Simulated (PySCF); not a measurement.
**C$_{5}$H$_{10}$Si: density, localisation and related maps**

```xyz
16

C     3.1381   -0.1106    0.5461
C     2.0416   -0.4570    0.2140
C     0.6955   -0.8460   -0.1529
C    -0.3562    0.0301    0.5459
C    -0.2355    1.4774    0.0751
Si   -2.1157   -0.6546    0.2634
H     4.1063    0.1815    0.8244
H     0.5515   -1.8961    0.1199
H     0.5858   -0.7610   -1.2384
H    -0.1375    0.0095    1.6204
H    -0.4534    1.5579   -0.9889
H     0.7737    1.8520    0.2432
H    -0.9333    2.1156    0.6132
H    -3.0812    0.2089    0.9436
H    -2.3974   -0.6834   -1.1742
H    -2.1898   -2.0153    0.8010
```

Geometry: GFN2-xTB.

Computed with PBE0/pcSseg-1, SCF density, gas phase, non-relativistic (PySCF).

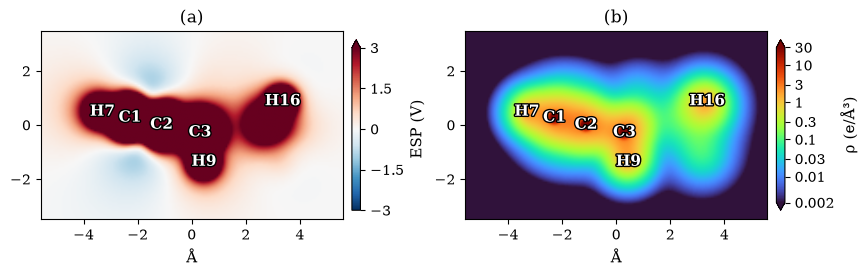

Figure 1. (a) molecular electrostatic potential; (b) electron density on the plane of atoms C2, C3 and H9.

Describe what can be read from this map.

The section cuts through C and H sites.
C–C (1.20 Å): ρ at the midpoint is about 2.8 e/Å³.
C–H (1.05 Å): the density is about 2.1 e/Å³ at the midpoint.
In this plane, outside the dense part of the molecule, the potential is most negative (−1.0 V) near C1.

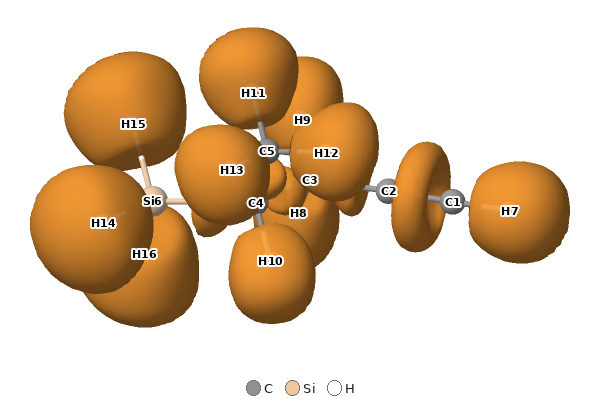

Figure 2. Isosurface of the ELF at 0.8 (orange), seen from one side. Only the valence region is drawn (cores and ρ < 0.01 e/Å³ removed).

Describe the localisation domains.

At this value the surface marks out four regions between bonded C–C atoms (shared pairs), one region between bonded C–Si atoms (shared pairs) and ten regions around hydrogen nuclei.


C–C (1.20 Å): the ELF peaks at about 0.85 between the atoms: a short, multiple covalent bond. C–Si (1.91 Å): the ELF peaks at about 0.95 between the atoms, as expected for a shared electron pair.

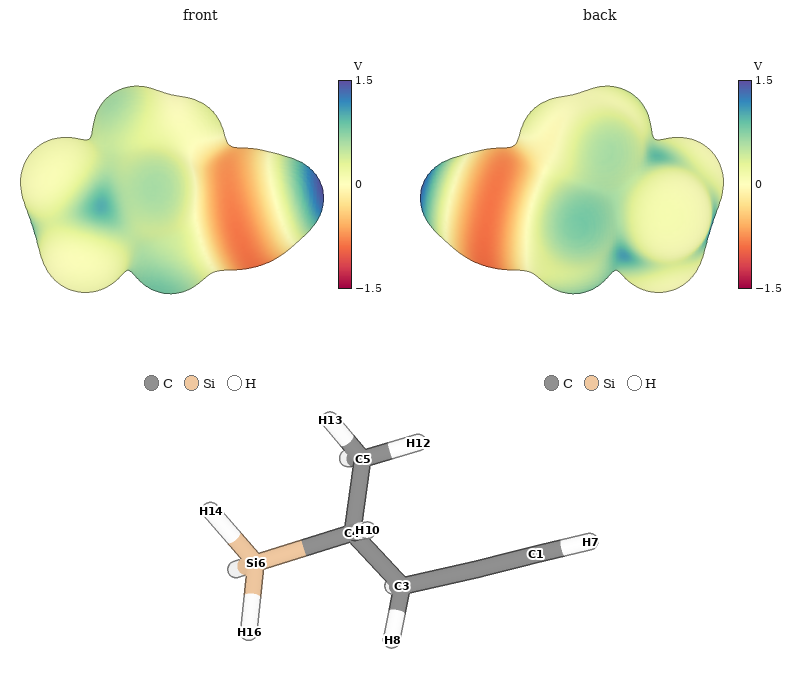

Figure 3. The electrostatic potential painted on the density surface at 0.002 e/bohr³, seen from the front and from behind; the colour scale runs from red (negative) to blue (positive). The bare structure is drawn below in the same view.

Where is the surface potential most negative and most positive?

The most negative region (about −0.9 V) lies over C1 and C2, the most positive (about +1.4 V) over H7.

Cost: the PBE0/pcSseg-1 NMR shielding run behind this (16 atoms in its input) took 44 s (wall time) on one thread of Arm Neoverse N1, with a peak memory of 0.73 GiB. The host was shared, so the time is rough.
